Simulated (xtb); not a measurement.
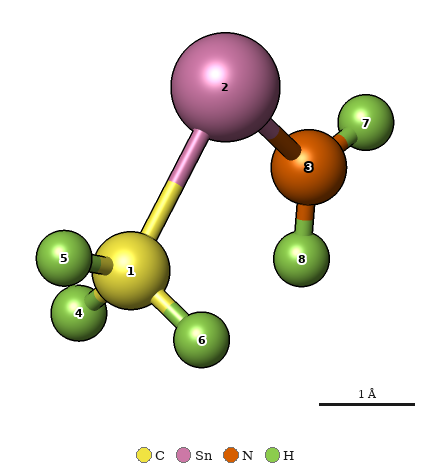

**Figure 1.** The starting structure (ball-and-stick view, seen at a tilt; atoms are numbered from 1 in the order of the input). Sticks mark near contacts.

**Molecular dynamics of CH$_{5}$NSn**

System: CH$_{5}$NSn.
Method: GFN2-xTB (xtb 6.7.1 later snapshot).

The geometry was optimised with GFN2-xTB.

### Input file (input.xyz)
```
8

C     -0.76293800     0.95599800    -0.62560200
Sn     1.36212200     0.69931900     0.11083600
N      1.03621000    -1.19331600     0.77062100
H     -1.05612000     0.12553300    -1.26715100
H     -0.91235700     1.87511000    -1.19258600
H     -1.46056500     0.97717600     0.21197100
H      1.71640500    -1.78911300     1.21938100
H      0.16944300    -1.70790700     0.71673000
```

### File detailed.inp
```
$chrg 0
$spin 0
$md
   temp=500
   time=0.2
   step=0.5
   dump=20
   hmass=1
   shake=0
   nvt=false
$end
```

Launched with:
```bash
xtb input.xyz --md -I detailed.inp -P 1 > input.out 2> xtb.err
```

### Log
```
* xtb version 6.7.1
   ID    Z sym.   atoms
    1    6 C      1
    2   50 Sn     2
    3    7 N      3
    4    1 H      4-8

           -------------------------------------------------
          |                Calculation Setup                |
           -------------------------------------------------

          program call               : xtb input.xyz --md -I detailed.inp -P 1
          coordinate file            : input.xyz
          omp threads                :                     1

           -------------------------------------------------
          |                 G F N 2 - x T B                 |
           -------------------------------------------------

      * Hamiltonian:
        H0-scaling (s, p, d)           1.850000    2.230000    2.230000
        zeta-weighting                 0.500000
      * Dispersion:
        s8                             2.700000
        a1                             0.520000
        a2                             5.000000
        s9                             5.000000
      * Repulsion:
        kExp                           1.500000    1.000000
        rExp                           1.000000
      * Coulomb:
        alpha                          2.000000
        third order                    shell-resolved
        anisotropic                    true
        a3                             3.000000
        a5                             4.000000
        cn-shift                       1.200000
        cn-exp                         4.000000
        max-rad                        5.000000

          ...................................................
          :                      SETUP                      :
          :.................................................:
          :  # basis functions                  23          :
          :  # atomic orbitals                  22          :
          :  # shells                           12          :
          :  # electrons                        18          :
          :  max. iterations                   250          :
          :  Hamiltonian                  GFN2-xTB          :
          :  restarted?                      false          :
          :  GBSA solvation                  false          :
          :  PC potential                    false          :
          :  electronic temp.          300.0000000     K    :
          :  accuracy                    1.0000000          :
          :  -> integral cutoff          0.2500000E+02      :
          :  -> integral neglect         0.1000000E-07      :
          :  -> SCF convergence          0.1000000E-05 Eh   :
          :  -> wf. convergence          0.1000000E-03 e    :
          :  Broyden damping             0.4000000          :
          :  net charge                          0          :
          :  unpaired electrons                  0          :
          ...................................................

 iter      E             dE          RMSdq      gap      omega  full diag
   1     -8.2334321 -0.823343E+01  0.195E+01    1.95       0.0  T
   2     -8.8876083 -0.654176E+00  0.208E+01    6.73       1.0  T
   3     -9.5540297 -0.666421E+00  0.626E+00    4.22       1.0  T
   4     -9.6140283 -0.599986E-01  0.559E+00    3.96       1.0  T
   5     -9.6249375 -0.109091E-01  0.512E+00    4.10       1.0  T
   6     -9.7955213 -0.170584E+00  0.460E+00    3.04       1.0  T
   7     -9.7881792  0.734212E-02  0.147E+00    3.46       1.0  T
   8     -9.8024389 -0.142597E-01  0.991E-01    3.35       1.0  T
   9     -9.8030508 -0.611830E-03  0.282E-01    3.30       1.0  T
  10     -9.8030877 -0.369139E-04  0.210E-01    3.30       1.0  T
  11     -9.8032068 -0.119099E-03  0.880E-02    3.31       1.0  T
  12     -9.8032249 -0.180695E-04  0.224E-02    3.31       1.6  T
  13     -9.8032255 -0.680013E-06  0.768E-03    3.31       4.6  T
  14     -9.8032255 -0.232364E-08  0.383E-03    3.31       9.2  T
  15     -9.8032256 -0.187536E-07  0.219E-03    3.31      16.2  T
  16     -9.8032256 -0.143647E-07  0.293E-04    3.31     120.7  T
  17     -9.8032256 -0.325464E-10  0.445E-05    3.31     795.4  T

   *** convergence criteria satisfied after 17 iterations ***

         #    Occupation            Energy/Eh            Energy/eV
      -------------------------------------------------------------
         1        2.0000           -0.7759816             -21.1155
       ...           ...                  ...                  ...
         3        2.0000           -0.5428845             -14.7726
         4        2.0000           -0.4868729             -13.2485
         5        2.0000           -0.4409628             -11.9992
         6        2.0000           -0.4378889             -11.9156
         7        2.0000           -0.4232225             -11.5165
         8        2.0000           -0.3683772             -10.0241
         9        2.0000           -0.3582540              -9.7486 (HOMO)
        10                         -0.2365655              -6.4373 (LUMO)
        11                         -0.1462103              -3.9786
        12                         -0.1220107              -3.3201
        13                         -0.0545951              -1.4856
        14                         -0.0498226              -1.3557
       ...                                ...                  ...
        22                          0.4732333              12.8773
      -------------------------------------------------------------
                  HL-Gap            0.1216886 Eh            3.3113 eV
             Fermi-level           -0.2974098 Eh           -8.0929 eV

 SCC (total)                   0 d,  0 h,  0 min,  0.003 sec
 SCC setup                      ...        0 min,  0.000 sec (  1.794%)
 Dispersion                     ...        0 min,  0.000 sec (  0.831%)
 classical contributions        ...        0 min,  0.000 sec (  0.167%)
 integral evaluation            ...        0 min,  0.000 sec ( 10.756%)
 iterations                     ...        0 min,  0.002 sec ( 67.263%)
 molecular gradient             ...        0 min,  0.001 sec ( 17.572%)
 printout                       ...        0 min,  0.000 sec (  1.358%)

         :::::::::::::::::::::::::::::::::::::::::::::::::::::
         ::                     SUMMARY                     ::
         :::::::::::::::::::::::::::::::::::::::::::::::::::::
         :: total energy              -9.709046772805 Eh    ::
         :: gradient norm              0.000037987399 Eh/a0 ::
         :: HOMO-LUMO gap              3.311314310066 eV    ::
         ::.................................................::
         :: SCC energy                -9.803224976329 Eh    ::
         :: -> isotropic ES            0.017396617098 Eh    ::
         :: -> anisotropic ES          0.005489697596 Eh    ::
         :: -> anisotropic XC          0.003172144234 Eh    ::
         :: -> dispersion             -0.003741157204 Eh    ::
         :: repulsion energy           0.094178203524 Eh    ::
         :: add. restraining           0.000000000000 Eh    ::
         :: total charge              -0.000000000000 e     ::
         :::::::::::::::::::::::::::::::::::::::::::::::::::::

           -------------------------------------------------
          |                Property Printout                |
           -------------------------------------------------

    * Orbital Energies and Occupations

         #    Occupation            Energy/Eh            Energy/eV
      -------------------------------------------------------------
         1        2.0000           -0.7759816             -21.1155
         2        2.0000           -0.5655268             -15.3888
         3        2.0000           -0.5428845             -14.7726
         4        2.0000           -0.4868729             -13.2485
         5        2.0000           -0.4409628             -11.9992
         6        2.0000           -0.4378889             -11.9156
         7        2.0000           -0.4232225             -11.5165
         8        2.0000           -0.3683772             -10.0241
         9        2.0000           -0.3582540              -9.7486 (HOMO)
        10                         -0.2365655              -6.4373 (LUMO)
        11                         -0.1462103              -3.9786
        12                         -0.1220107              -3.3201
        13                         -0.0545951              -1.4856
        14                         -0.0498226              -1.3557
        15                         -0.0156104              -0.4248
        16                          0.0219763               0.5980
        17                          0.1485136               4.0413
        18                          0.2260284               6.1505
        19                          0.2408885               6.5549
        20                          0.2573252               7.0022
       ...                                ...                  ...
        22                          0.4732333              12.8773
      -------------------------------------------------------------
                  HL-Gap            0.1216886 Eh            3.3113 eV
             Fermi-level           -0.2974098 Eh           -8.0929 eV

     #   Z          covCN         q      C6AA      α(0)
     1   6          3.626    -0.201    24.968     7.199
     2  50          1.677     0.227   458.548    46.042
     3   7          2.544    -0.408    30.619     8.218
     4   1          0.925     0.033     2.547     2.496
     5   1          0.925     0.019     2.752     2.594
     6   1          0.925     0.031     2.576     2.510
     7   1          0.861     0.144     1.445     1.883
     8   1          0.861     0.155     1.367     1.832

 Mol. C6AA /au·bohr⁶  :       1497.373770
 Mol. C8AA /au·bohr⁸  :      99185.744939
 Mol. α(0) /au        :         72.773860

Wiberg/Mayer (AO) data.
largest (>0.10) Wiberg bond orders for each atom

 ---------------------------------------------------------------------------
     #   Z sym  total        # sym  WBO       # sym  WBO       # sym  WBO
 ---------------------------------------------------------------------------
     1   6      3.944 --     2      1.039     5      0.969     4      0.959
                             6      0.958
     2  50      2.504 --     3      1.332     1      1.039
     3   7      3.265 --     2      1.332     7      0.961     8      0.954
     4   1      0.999 --     1      0.959
     5   1      1.000 --     1      0.969
     6   1      0.999 --     1      0.958
     7   1      0.979 --     3      0.961
     8   1      0.976 --     3      0.954
 ---------------------------------------------------------------------------

Topologies differ in total number of bonds
Writing topology from bond orders to xtbtopo.mol

molecular dipole:
                 x           y           z       tot (Debye)
 q only:        0.410       0.002       0.124
   full:        0.556       0.179       0.102       1.507
molecular quadrupole (traceless):
                xx          xy          yy          xz          yz          zz
 q only:        0.740       1.612       0.431      -0.068      -0.168      -1.171
  q+dip:        2.107       2.716       1.050       0.663      -1.129      -3.157
   full:        0.341       2.126       0.719      -0.491      -0.025      -1.059

           -------------------------------------------------
          | TOTAL ENERGY               -9.709046772805 Eh   |
          | GRADIENT NORM               0.000037987399 Eh/α |
          | HOMO-LUMO GAP               3.311314310066 eV   |
           -------------------------------------------------
           -------------------------------------------------
          |               Molecular Dynamics                |
           -------------------------------------------------
 trajectories on xtb.trj or xtb.trj.<n>

 MD time /ps        :    0.20
 dt /fs             :    0.50
 SCC accuracy       :    2.00
 temperature /K     :  500.00
 max steps          :   400
 block length (av.) :  5000
 dumpstep(trj) /fs  :   20.00    40
 dumpstep(coords)/fs: 1000.00  2000
 H atoms mass (amu) :     1
 # deg. of freedom  :    24
 SHAKE off
         time (ps)    <Epot>      Ekin   <T>   T     Etot       error
      0    0.00      0.00000   0.1093    0.    0.    -9.59979   -0.0000
    200    0.10     -9.61168   0.0297 1210.  780.    -9.61948    0.0060
 average properties
 Epot               :  -9.6358961534403171
 Epot (accurate SCC):  -9.6601900736846797
 Ekin               :   4.6317864010842959E-002
 Etot               :  -9.5895782894294737
 T                  :   1218.8365369013998
 normal exit of md()

------------------------------------------------------------------------
------------------------------------------------------------------------
 total:
 *  cpu-time:     0 d,  0 h,  0 min,  0.651 sec
 * ratio c/w:     1.000 speedup
 SCF:
 *  cpu-time:     0 d,  0 h,  0 min,  0.003 sec
 * ratio c/w:     0.999 speedup
 MD:
 *  cpu-time:     0 d,  0 h,  0 min,  0.642 sec
 * ratio c/w:     1.000 speedup
```

### Standard error
```
normal termination of xtb
```

### Trajectory as extended XYZ (Å, eV, eV/Å), 10 frames, from step=0 to step=9
```
8
Properties=species:S:1:pos:R:3 step=0 time_fs=0.0 energy=-264.19662
C    -0.7629    0.9560   -0.6256
Sn    1.3621    0.6993    0.1108
N     1.0362   -1.1933    0.7706
H    -1.0561    0.1255   -1.2671
H    -0.9124    1.8751   -1.1926
H    -1.4606    0.9772    0.2120
H     1.7164   -1.7891    1.2194
H     0.1694   -1.7079    0.7167
8
Properties=species:S:1:pos:R:3 step=1 time_fs=20.0 energy=-262.74537
C    -0.7436    1.0967   -0.6205
Sn    1.3498    0.6926    0.1020
N     1.1009   -1.2054    0.8741
H    -1.1683    0.2377   -1.5086
H    -0.9964    1.9346   -1.1538
H    -1.4321    0.5660    0.2771
H     1.5571   -1.8205    1.4405
H     0.6479   -1.8098    0.1457
8
Properties=species:S:1:pos:R:3 step=2 time_fs=40.0 energy=-262.65044
C    -0.8086    1.0554   -0.6296
Sn    1.3530    0.6966    0.1026
N     1.0998   -1.2571    0.8526
H    -1.1797    0.7641   -1.5996
H    -0.5767    2.1727   -0.9278
H    -1.5889    0.5943   -0.1211
H     1.7658   -1.4593    1.4196
H     0.6060   -2.2160    0.7692
8
Properties=species:S:1:pos:R:3 step=3 time_fs=60.0 energy=-263.19176
C    -0.7546    1.1303   -0.6592
Sn    1.3387    0.6790    0.1059
N     1.1937   -1.1871    0.8216
H    -0.8061    0.7594   -1.6406
H    -1.1954    2.2098   -0.7725
H    -1.3178    0.3584   -0.1064
H     1.8447   -1.6939    1.1839
H     0.2352   -1.5725    1.2692
8
Properties=species:S:1:pos:R:3 step=4 time_fs=80.0 energy=-262.73068
C    -0.7805    1.0486   -0.6274
Sn    1.3425    0.6876    0.0974
N     1.1856   -1.1933    0.9032
H    -0.3609    1.1903   -1.8319
H    -0.9975    1.9920   -0.3936
H    -1.6864    0.4478   -0.3976
H     1.6563   -1.9853    0.8162
H     0.1132   -1.5384    1.2291
8
Properties=species:S:1:pos:R:3 step=5 time_fs=100.0 energy=-262.56650
C    -0.7620    1.0285   -0.6775
Sn    1.3567    0.6971    0.0875
N     1.0810   -1.2375    1.0105
H    -0.8667    1.4757   -1.5387
H    -1.4355    1.8153    0.0093
H    -1.3857    0.2462   -0.2494
H     1.8543   -1.7883    0.7366
H     0.1196   -1.9108    0.7429
8
Properties=species:S:1:pos:R:3 step=6 time_fs=120.0 energy=-262.84683
C    -0.7723    1.0192   -0.6039
Sn    1.3659    0.6934    0.0835
N     1.0213   -1.1637    0.9598
H    -0.8681    1.5943   -1.6074
H    -1.6227    1.4201    0.1898
H    -1.3591    0.0304   -0.5203
H     1.7457   -1.7406    1.4784
H     0.2600   -1.9434    0.4518
8
Properties=species:S:1:pos:R:3 step=7 time_fs=140.0 energy=-262.86777
C    -0.7894    0.9322   -0.5421
Sn    1.3698    0.6896    0.0854
N     1.0179   -1.0983    0.8558
H    -0.7810    1.7168   -1.4645
H    -1.1920    1.0947    0.3642
H    -1.4080    0.0812   -1.0057
H     1.3315   -1.2774    1.8770
H    -0.0019   -1.6749    0.7117
8
Properties=species:S:1:pos:R:3 step=8 time_fs=160.0 energy=-262.72285
C    -0.7880    0.9304   -0.5480
Sn    1.3755    0.7028    0.0763
N     0.9513   -1.1825    0.9145
H    -1.0782    1.5925   -1.2911
H    -1.2270    0.8133    0.5202
H    -0.9109    0.2271   -1.2383
H     1.5261   -1.6742    1.7149
H    -0.1283   -1.3868    1.1094
8
Properties=species:S:1:pos:R:3 step=9 time_fs=180.0 energy=-263.07968
C    -0.8046    0.8862   -0.5198
Sn    1.3828    0.7048    0.0727
N     0.9008   -1.1416    0.9951
H    -1.0018    1.8707   -0.9930
H    -1.7240    0.6764    0.1186
H    -0.7322    0.2256   -1.6720
H     1.6627   -1.9520    0.9637
H     0.0191   -1.5325    1.3648
```

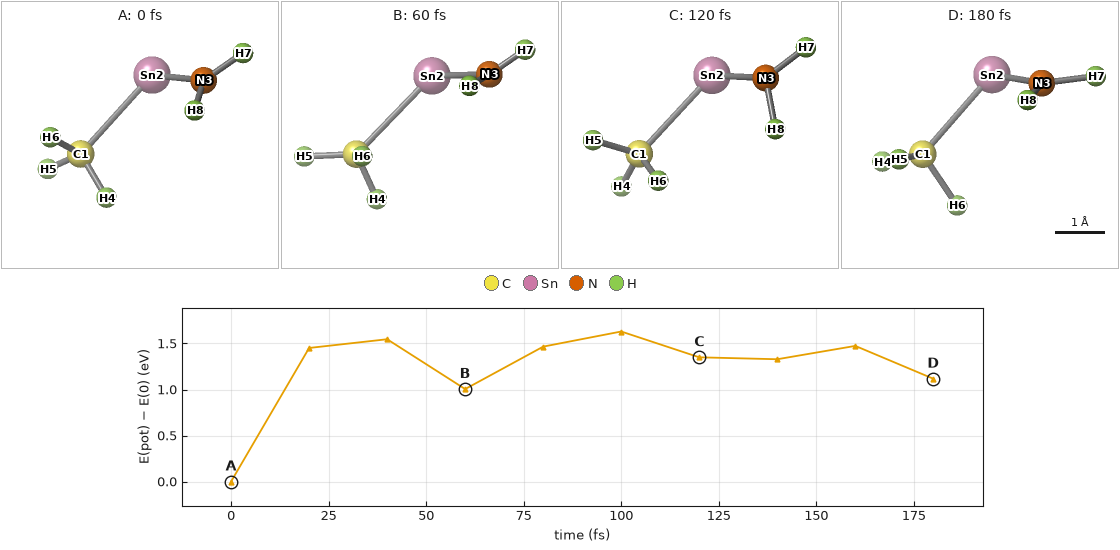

**Figure 2.** Frames of the molecular dynamics (ball-and-stick, seen at a tilt) above the curves, on which the letters mark them. The trajectory kept here has 10 frames over 180 fs. The potential energy ends 1.117 eV above its first value. After an unweighted best fit of the last frame on the first, the root-mean-square displacement is 1.21 Å.

### Key numbers

| quantity | value |
| --- | --- |
| outcome | finished |
| trajectory | 10 frames kept, 180 fs |
| electrons treated | 18 |
| potential energy (first step) | −9.709047 hartree |
| dispersion energy (first step) | −0.003741 hartree |
| basis functions (first step) | 23 |
| hardware | 1 thread of Arm Neoverse V2, 24 GiB of memory available, shared host |
| wall time | 0.67 s |
| peak memory | 0.072 GiB |

### Notes

Settings chosen away from the usual ones: method = gfn2-xtb; task = md; geo = {"prev": "A"}; x = {"md_temperature": 500, "md_time": 0.2, "time_step": 0.5, "md_dump": 20, "hydrogen_mass": 1, "shake": 0, "nvt": "false"}. So short a trajectory is not equilibrated.
